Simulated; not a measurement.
# Is TlBMo3 (Mo3TlB antiperovskite) a stable metal?, part 2 of 3

Question: is the lattice of TlBMo3 (Mo3TlB antiperovskite) stable, and if so, what are its coupling constant and resistivity?

DFT PBEsol, scalar-relativistic, plane waves, PAW.

So far. Step 2 (Rough relaxation): The largest force is now zero by symmetry and the largest stress component 0.054 GPa. Step 3 (Relaxation): The largest force is now zero by symmetry and the largest stress component 0.043 GPa, small enough for phonons. The relaxed cell has a = 4.234 Å (conventional setting).

The structure was built from a prototype and need not be the compound's stable phase.

## Step 4: Phonons by linear response: q 2×2×2, k 4×4×4

Before any scattering is computed, the phonons show whether the structure is a minimum.

input.yaml reads:

```yaml
crystal:
  lattice:
    - [4.2338144291, 0.0, 0.0]
    - [0.0, 4.2338144291, 0.0]
    - [0.0, 0.0, 4.2338144291]
  atoms:
    - { symbol: Tl, position: [0.0, 0.0, 0.0] }
    - { symbol: Mo, position: [0.5, 0.5, 0.0] }
    - { symbol: Mo, position: [0.5, 0.0, 0.5] }
    - { symbol: Mo, position: [0.0, 0.5, 0.5] }
    - { symbol: B, position: [0.5, 0.5, 0.5] }
kpoints:
  mp_grid: { grid: [4, 4, 4] }
hamiltonian:
  xc: pbesol
scf:
  occupations: { method: methfessel_paxton, width: 0.2 }
output:
  eigenvalues: true
phonons:
  method: dfpt
  qmesh: [2, 2, 2]
  temperatures: { t_max: 1000, t_step: 50 }
  qpath:
    path:
      - [[0.0, 0.0, 0.0], [0.0, 0.5, 0.0], [0.5, 0.5, 0.0], [0.0, 0.0, 0.0], [0.5, 0.5, 0.5], [0.0, 0.5, 0.0]]
      - [[0.5, 0.5, 0.5], [0.5, 0.5, 0.0]]
    npoints: 10
```

Command:

```sh
dft run input.yaml --threads 4 --pin off --max-ram 16384MiB --backend cpu --events-out ev --progress --plain --runs-dir out
```

Numbers of over 12 decimals in the logs are rounded to 6 here.

Output:

```text
[...]
Crystal: 5 atoms, lattice volume = 75.892 Å³
Basis set: ecut = 420 eV, 1503 PW (Γ), exchange–correlation on 60×60×60 points (8 copies of the dense FFT grid, shifted against one another)
Bands: 35, of which v1, the nominal top of the filled ones, is band 29 counted from 1 (28 counted from 0)
Symmetry: 48 space group operations
k-points: 10 of 64
[...]
SCF iter   1: F=—  HF=-26138.767504 eV  |F-HF|=—  |Δ(HF+E_count)|=         —  Δρ=8.72e-3  dr2=3.55e-2  ethr=1.77e-3  ⟨swp⟩=4.9  Hψ=1216  notcnv=0
[...]
SCF iter   9: F=-26138.754773 eV  HF=-26138.754773 eV  |F-HF|=1.09e-11  |Δ(HF+E_count)|=  7.28e-12  S|Δr|=    0.00e0  Δρ=3.78e-8  dr2=1.60e-12  ethr=1.00e-12  ⟨swp⟩=5.4  Hψ=1404  notcnv=0
SCF 1 converged in 9 iterations: F = -26138.754773 eV  dr2 = 1.60e-12
[...]
SCF iter   1: F=—  HF=-26138.754782 eV  |F-HF|=—  |Δ(HF+E_count)|=         —  Δρ=3.90e-7  dr2=5.23e-11  ethr=2.54e-8  ⟨swp⟩=3.4  Hψ=2245  notcnv=0
eigensolver tolerance schedule: the retry pair's looser diagonalisation over-reported the residual by 281508.04 of it (diagonalisation noise at an unbounded share of the residual, at the tolerance the schedule requests for it); recorded, not acted on — ethr = c·dr2/N_el stays at c = 1.0e-1
[...]
SCF iter   2: F=—  HF=-26138.754773 eV  |F-HF|=—  |Δ(HF+E_count)|=   9.30e-6  S|Δr|=    0.00e0  Δρ=1.98e-7  dr2=1.54e-11  ethr=1.00e-12  ⟨swp⟩=3.0  Hψ=767  notcnv=0
SCF iter   3: F=-26138.754773 eV  HF=-26138.754773 eV  |F-HF|=7.28e-12  |Δ(HF+E_count)|=  1.09e-11  S|Δr|=    0.00e0  Δρ=1.35e-7  dr2=7.01e-12  ethr=1.00e-12  ⟨swp⟩=2.9  Hψ=758  notcnv=0
SCF 2 converged in 3 iterations: F = -26138.754773 eV  dr2 = 7.01e-12
phonons: the bands overlap, so this run is a metal and interpolates without the dipole-dipole term. If the crystal is really an insulator or semiconductor, its LO-TO splitting is missing
NSCF: frozen V_eff on 10 k-points
[...]
DFPT response loops at q = (0, 0, 0) (fractional): preconditioner auto → Kerker (q_TF=auto, 2.609 Å⁻¹) (partly filled bands, converged f_vac=0.000); β = 1.00, the filter's whole step (`scf.mixing.beta` (0.50) is not read by the response loops under this deck's `scf.mixing.preconditioner`; to damp them name `kerker` or `kerker_dos`, under which they read `scf.mixing.beta`, and type it under 1.00, their step now; both keys bind the ground state too); Broyden in place of MSR1
[...]
SCF converged after 9 iterations
Stability not checked: this state was not tested for a lower state beside it, because cold or Methfessel-Paxton smearing, or corrected tetrahedra, fill the levels in a way that the test cannot read (fill_not_monotonic; see scf.lower_state_search)
Free energy (F): -26138.754773 eV
[...]
Internal energy: -26138.764774 eV  (E = F + TS)
E sigma→0 (E₀):  -26138.757273 eV
Entropy (-TS):   0.010001 eV (2.000 meV/atom)
Fermi energy:    17.838880 eV
[...]
--- Band table (eV; the first three rows and the last of 10) ---
  k-point 0: bands = [... 25 lower, 17.0911, 17.0911, 18.4056, 18.4056, 18.4056, 19.0315, 19.0315, 20.5841, ... 2 higher]
  k-point 1: bands = [... 25 lower, 16.1109, 16.1109, 17.4969, 18.1279, 18.3858, 18.3858, 18.9797, 19.8276, ... 2 higher]
  k-point 2: bands = [... 25 lower, 15.3914, 16.6303, 17.1208, 17.8570, 18.0988, 18.0988, 18.4135, 19.1951, ... 2 higher]
  k-point 9: bands = [... 25 lower, 16.6592, 16.6592, 16.6592, 17.3180, 17.3180, 17.3180, 18.9549, 18.9549, ... 2 higher]
--- Phonons (Γ-DFPT): 4 representative perturbations + reference (Σ response iterations 12) ---
  ASR residual: 2.030e-5 → 0.000e0 eV/Å²; symmetrization residual: 6.811e-6 eV/Å²
  ASR residual per site (eV/Å²): 1.78e-6 2.03e-5 2.03e-5 2.03e-5 6.06e-6
  Γ frequencies (cm⁻¹): 0.00 0.00 0.00 16.84 16.84 16.84 137.64 137.64 137.64 140.68 140.68 140.68 715.96 715.96 715.96
--- Phonons (arbitrary-q DFPT): 4 irreducible q on the 2×2×2 mesh ---
  q = [0.0000, 0.0000, 0.0000] (star 1, of the zone-centre solve; hermiticity 6.43e-7, symmetrization 6.16e-13): -0.00 0.00 0.00 16.84 16.84 16.84 137.64 137.64 137.64 140.68 140.68 140.68 715.96 715.96 715.96
  q = [0.0000, 0.0000, -0.5000] (star 3, 9 solved perturbations in 216 linear systems a pass and spin channel, the states on 27 of 64 k-point pairs; hermiticity 6.95e-7, symmetrization 8.25e-13): -54.74 -54.74 56.94 56.94 105.11 105.41 106.84 106.84 111.94 137.60 137.60 222.90 620.48 704.14 704.14
[...]
sum rule: each row above includes the acoustic sum rule's correction from the zone centre's row sums; it moved no ω² by more than (0.39 cm⁻¹)²
  mesh force constants: q→R imaginary residual 7.47e-18; ASR residual 2.030e-5 → 0.000e0 eV/Å²; symmetrization residual 2.487e-14 eV/Å²
  interpolated dispersion: 62 rows × 15 modes
  density of states and harmonic sums: on the 16×16×16 q-mesh, interpolated from the force constants of a 2×2×2 supercell (no non-analytic term)
  largest difference from the sums on the solved wave vectors: F 3.27e-1 eV, S 4.47e-4 and C_V 1.25e-4 eV/K
  zero-point energy: 0.196286 eV/cell   skipped modes (ω ≤ 0): 152, of them read as no rigid motion or as one in doubt: 149 (8.606e-1 modes/cell left out, lowest -92.21 cm⁻¹)   left out of the sums: 5.74e-2 of the cell's modes: C_V's classical limit lies that fraction below 3 k_B per atom; for a crystal, a wire or a layer, F and S can be off by more, and a phonons.interpolated_qmesh denser along its periods is the remedy for the sampling
```

The job ended after 58 s (4 threads of Arm Neoverse V1, shared host; peak memory 0.61 GiB; 3.7 min of CPU time).

Numbers from this step:

```
share of imaginary modes in the plain interpolation between solved wavevectors : 0.0572
highest frequency, solved or plainly interpolated                              : 716 cm⁻¹
```

Solved on the 2×2×2 mesh alone; all other wavevectors are interpolated. Phonon branches along the path, in cm⁻¹:

| point | branch 1 | branch 2 | branch 3 | branch 4 | branch 12 | branch 13 | branch 14 | branch 15 |
| --- | --- | --- | --- | --- | --- | --- | --- | --- |
| Γ | 0 | 0 | 0 | 17 | 141 | 716 | 716 | 716 |
| X | -55 | -55 | 57 | 57 | 223 | 620 | 704 | 704 |
| M | -92 | -29 | 80 | 80 | 199 | 594 | 594 | 693 |
| Γ | 0 | 0 | 0 | 17 | 141 | 716 | 716 | 716 |
| R | -16 | -16 | -16 | 102 | 212 | 583 | 583 | 583 |
| X | -55 | -55 | 57 | 57 | 223 | 620 | 704 | 704 |
| jump to R | -16 | -16 | -16 | 102 | 212 | 583 | 583 | 583 |
| M | -92 | -29 | 80 | 80 | 199 | 594 | 594 | 693 |

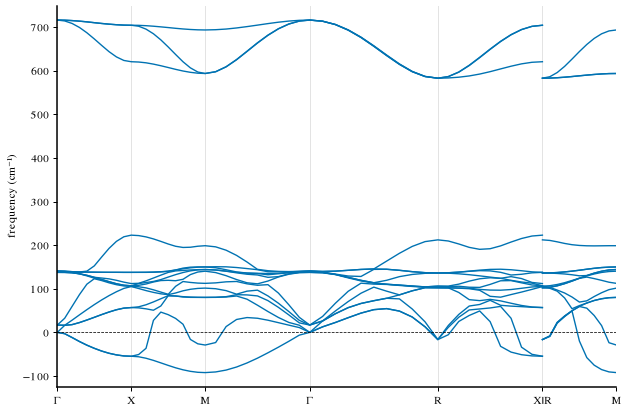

Phonon branches along the path.

Lowest modes at the softest wavevector of the mesh. The modes at q = (0.000, 0.500, 0.500) (shares of kinetic energy by element, %) (negative means imaginary):

| mode | frequency (cm⁻¹) | Tl % | Mo % | B % |
| --- | --- | --- | --- | --- |
| 1 | -92.2 | 0 | 87 | 13 |
| 2 | -29.0 | 0 | 100 | 0 |
| 3 | 80.2 | 70 | 30 | 0 |
| 4 | 80.2 | 70 | 30 | 0 |
| 5 | 101.5 | 100 | 0 | 0 |
| 6 | 112.4 | 0 | 100 | 0 |

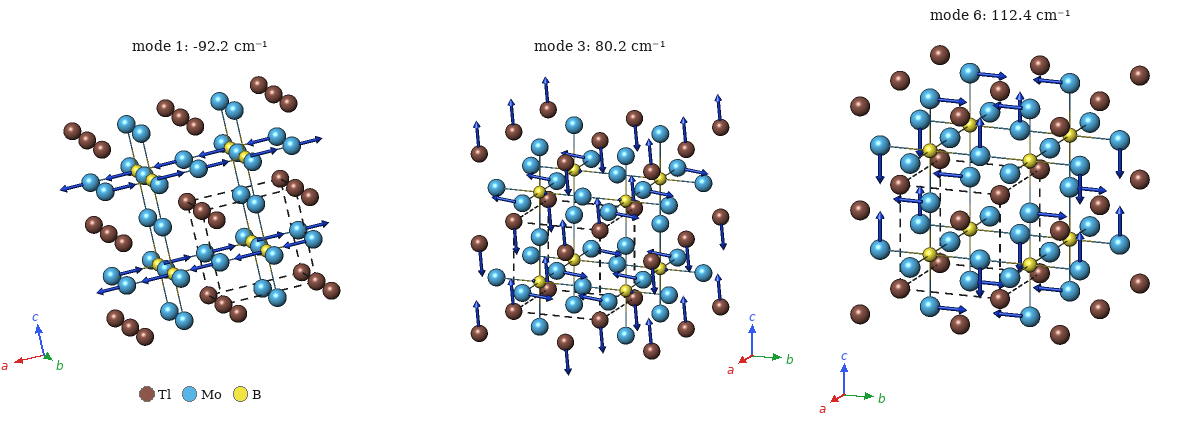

Displacement patterns of modes 1, 3 and 6 at q = (0.000, 0.500, 0.500); arrows are exaggerated. 2×2×2 cells are drawn. Some periodic images of atoms are drawn too.

Among the solved wavevectors the lowest mode, translations apart, is -92.2 cm⁻¹, imaginary.

## Step 5: Phonons: q 2×2×2, k 6×6×6

An imaginary mode on so few k-points may come from the sampling, so the phonons are repeated with another k mesh.

input.yaml: that of step 4 with these lines changed.

```diff
@@ -12,3 +12,3 @@
 kpoints:
-  mp_grid: { grid: [4, 4, 4] }
+  mp_grid: { grid: [6, 6, 6] }
 hamiltonian:
```

The mesh is denser.

Output:

```text
[...]
Crystal: 5 atoms, lattice volume = 75.892 Å³
Basis set: ecut = 420 eV, 1503 PW (Γ), exchange–correlation on 60×60×60 points (8 copies of the dense FFT grid, shifted against one another)
Bands: 35, of which v1, the nominal top of the filled ones, is band 29 counted from 1 (28 counted from 0)
Symmetry: 48 space group operations
k-points: 20 of 216
[...]
SCF iter   1: F=—  HF=-26138.813186 eV  |F-HF|=—  |Δ(HF+E_count)|=         —  Δρ=8.59e-3  dr2=3.49e-2  ethr=1.77e-3  ⟨swp⟩=5.0  Hψ=2482  notcnv=0
[...]
SCF iter   9: F=-26138.800864 eV  HF=-26138.800864 eV  |F-HF|=3.64e-12  |Δ(HF+E_count)|=  3.64e-12  S|Δr|=    0.00e0  Δρ=3.01e-8  dr2=5.08e-13  ethr=1.00e-12  ⟨swp⟩=5.2  Hψ=2725  notcnv=0
SCF 1 converged in 9 iterations: F = -26138.800864 eV  dr2 = 5.08e-13
[...]
SCF iter   3: F=-26138.800864 eV  HF=-26138.800864 eV  |F-HF|=3.64e-12  |Δ(HF+E_count)|=  7.28e-12  S|Δr|=    0.00e0  Δρ=1.31e-7  dr2=6.81e-12  ethr=1.00e-12  ⟨swp⟩=3.0  Hψ=1485  notcnv=0
SCF 2 converged in 3 iterations: F = -26138.800864 eV  dr2 = 6.81e-12
[...]
SCF converged after 9 iterations
[...]
Free energy (F): -26138.800864 eV
[...]
Internal energy: -26138.806742 eV  (E = F + TS)
E sigma→0 (E₀):  -26138.802334 eV
Entropy (-TS):   0.005878 eV (1.176 meV/atom)
Fermi energy:    17.911779 eV
[...]
--- Band table (eV; the first three rows and the last of 20) ---
  k-point 0: bands = [... 25 lower, 17.0813, 17.0813, 18.4289, 18.4289, 18.4289, 19.0502, 19.0502, 20.6149, ... 2 higher]
  k-point 1: bands = [... 25 lower, 16.5200, 16.5200, 18.0329, 18.2883, 18.4926, 18.4926, 19.0336, 20.2522, ... 2 higher]
  k-point 2: bands = [... 25 lower, 15.7590, 16.1292, 17.2551, 18.0136, 18.2670, 18.2670, 18.8864, 19.4557, ... 2 higher]
  k-point 19: bands = [... 25 lower, 16.6816, 16.6816, 16.6816, 17.3321, 17.3321, 17.3321, 18.9800, 18.9800, ... 2 higher]
[...]
ASR residual: 6.268e-6 → 0.000e0 eV/Å²; symmetrization residual: 6.095e-6 eV/Å²
  ASR residual per site (eV/Å²): 5.92e-7 6.27e-6 6.27e-6 6.27e-6 4.84e-6
[...]
--- Phonons (arbitrary-q DFPT): 4 irreducible q on the 2×2×2 mesh ---
[...]
interpolated dispersion: 62 rows × 15 modes
[...]
```

It took 2 min on 4 threads; peak memory 0.82 GiB; 7.5 min of CPU time.

Numbers from this step:

| Property | Result |
| --- | --- |
| share of imaginary modes in the plain interpolation between solved wavevectors | 0.0346 |
| highest frequency, solved or plainly interpolated | 718.1 cm⁻¹ |

Solved on the 2×2×2 mesh alone; all other wavevectors are interpolated. Phonon branches along the path, in cm⁻¹:

| point | branch 1 | branch 2 | branch 3 | branch 4 | branch 12 | branch 13 | branch 14 | branch 15 |
| --- | --- | --- | --- | --- | --- | --- | --- | --- |
| Γ | 0 | 0 | 0 | 37 | 140 | 718 | 718 | 718 |
| X | -48 | -48 | 66 | 66 | 215 | 608 | 712 | 712 |
| M | -38 | 38 | 76 | 76 | 212 | 609 | 609 | 694 |
| Γ | 0 | 0 | 0 | 37 | 140 | 718 | 718 | 718 |
| R | 57 | 57 | 57 | 97 | 213 | 567 | 567 | 567 |
| X | -48 | -48 | 66 | 66 | 215 | 608 | 712 | 712 |
| jump to R | 57 | 57 | 57 | 97 | 213 | 567 | 567 | 567 |
| M | -38 | 38 | 76 | 76 | 212 | 609 | 609 | 694 |

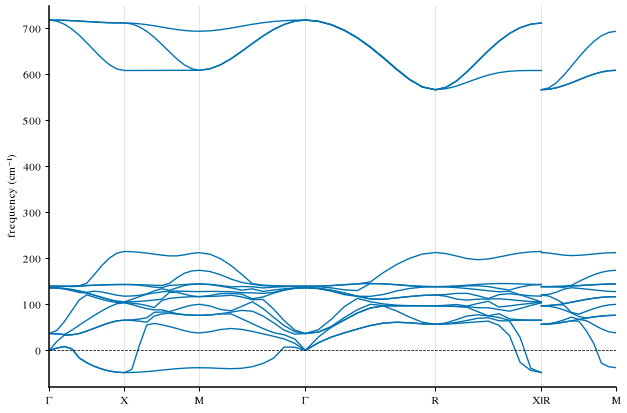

Phonon branches along the path.

Lowest modes at the softest wavevector of the mesh. Modes at q = (0.000, 0.500, 0.000), with each element's share of the kinetic energy (negative means imaginary):

| mode | frequency (cm⁻¹) | Tl % | Mo % | B % |
| --- | --- | --- | --- | --- |
| 1 | -48.2 | 0 | 88 | 12 |
| 2 | -48.2 | 0 | 88 | 12 |
| 3 | 65.8 | 65 | 35 | 0 |
| 4 | 65.8 | 65 | 35 | 0 |
| 5 | 103.3 | 0 | 100 | 0 |
| 6 | 104.9 | 100 | 0 | 0 |

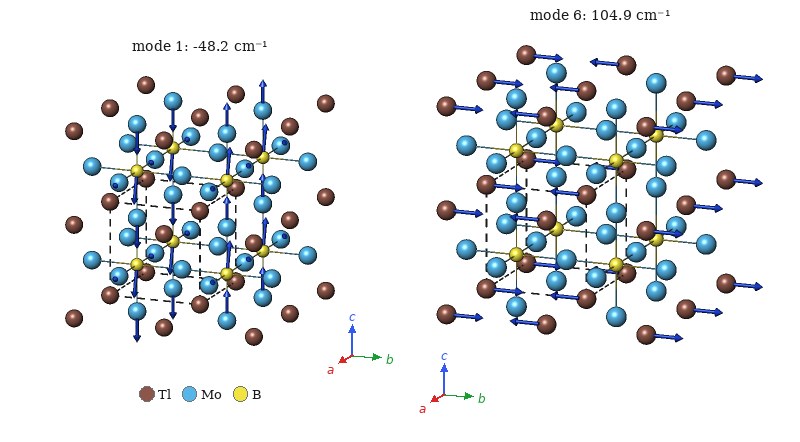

Displacement patterns of modes 1 and 6 at q = (0.000, 0.500, 0.000); arrows are exaggerated. 2×2×2 cells are drawn. Some periodic images of atoms are drawn too.

The modes has structure finer than the step of the table below, so its rows give means over 50 cm⁻¹, whole bins alone (the curve runs from -57.7 to 750 cm⁻¹). Peaks (cm⁻¹: height): B 612.5: 0.0269, 648.1: 0.0209, 673.5: 0.0216, 698.8: 0.0293; Mo -32.3: 0.0165, 115.0: 0.107, 201.3: 0.0239; Tl 64.2: 0.0377, 140.3: 0.0491.

Phonopy on the run's constants, 13x13x13 mesh, Gaussian sigma 5.8 cm⁻¹. Modes against wavenumber; means over each step; values in 1/cm⁻¹/cell:

| wavenumber (cm⁻¹) | B | Mo | Tl |
| --- | --- | --- | --- |
| 0 | 5.8e-4 | 0.00457 | 3.9e-4 |
| 50 | 0.00131 | 0.0297 | 0.0206 |
| 100 | 0.00103 | 0.0685 | 0.0199 |
| 150 | 5.5e-4 | 0.0531 | 0.0190 |
| 200 | 2.6e-4 | 0.0132 | 2.5e-5 |
| 250 | 0 | 2.4e-5 | 0 |
| 300 | 0 | 0 | 0 |
| 350 | 0 | 0 | 0 |
| 400 | 0 | 0 | 0 |
| 450 | 0 | 0 | 0 |
| 500 | 0 | 0 | 0 |
| 550 | 5.1e-4 | 2.8e-6 | 0 |
| 600 | 0.0166 | 4.0e-4 | 0 |
| 650 | 0.0172 | 0.00141 | 0 |
| 700 | 0.0210 | 0.00278 | 0 |

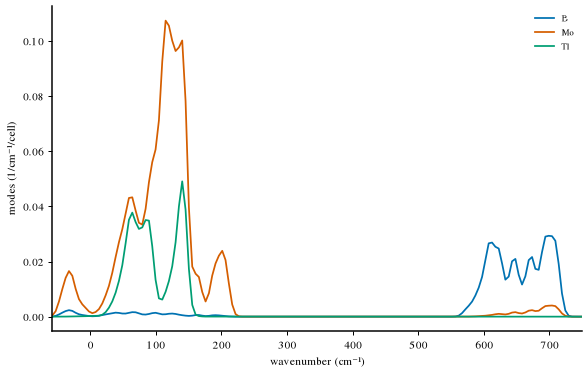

Modes against wavenumber.

No LO-TO term; unit eigenvectors of the mass-weighted matrix. The modes at Γ (shares of kinetic energy by element, %):

| mode | frequency (cm⁻¹) | symmetry | Tl % | Mo % | B % |
| --- | --- | --- | --- | --- | --- |
| 1 | 0.0 | T1u | 41 | 57 | 2 |
| 2 | 0.0 | T1u | 41 | 57 | 2 |
| 3 | 0.0 | T1u | 41 | 57 | 2 |
| 4 | 36.7 | T1u | 8 | 82 | 10 |
| 5 | 36.7 | T1u | 8 | 82 | 10 |
| 6 | 36.7 | T1u | 8 | 82 | 10 |
| 7 | 136.2 | T2u | 0 | 100 | 0 |
| 8 | 136.2 | T2u | 0 | 100 | 0 |
| 9 | 136.2 | T2u | 0 | 100 | 0 |
| 10 | 139.5 | T1u | 51 | 49 | 0 |
| 11 | 139.5 | T1u | 51 | 49 | 0 |
| 12 | 139.5 | T1u | 51 | 49 | 0 |
| 13 | 718.1 | T1u | 0 | 12 | 88 |
| 14 | 718.1 | T1u | 0 | 12 | 88 |
| 15 | 718.1 | T1u | 0 | 12 | 88 |

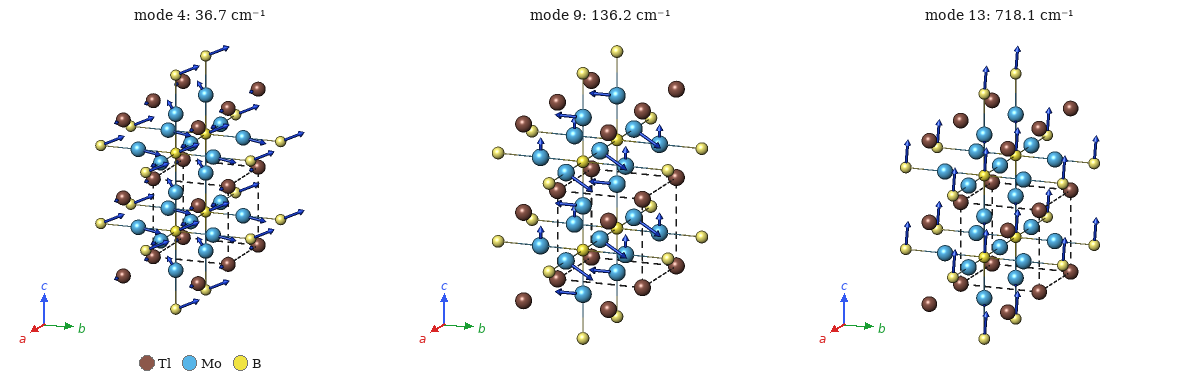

Displacement patterns of modes 4, 9 and 13 at Γ; arrows are exaggerated. 2×1×2 cells are drawn. Some periodic images of atoms are drawn too.

Among the solved wavevectors the lowest mode, translations apart, is -48.2 cm⁻¹, imaginary.

(Continued in part 3 of 3.)

[Logs are printed without paths, hosts, clocks, repeated set-up lines and the standing remarks that a program may print on its own settings, such as how far it seeks lower states.]

[Hosts, paths, dates, database ids (printed as entryN), source tags and the programs' standing remarks are cut or masked in the printed files.]
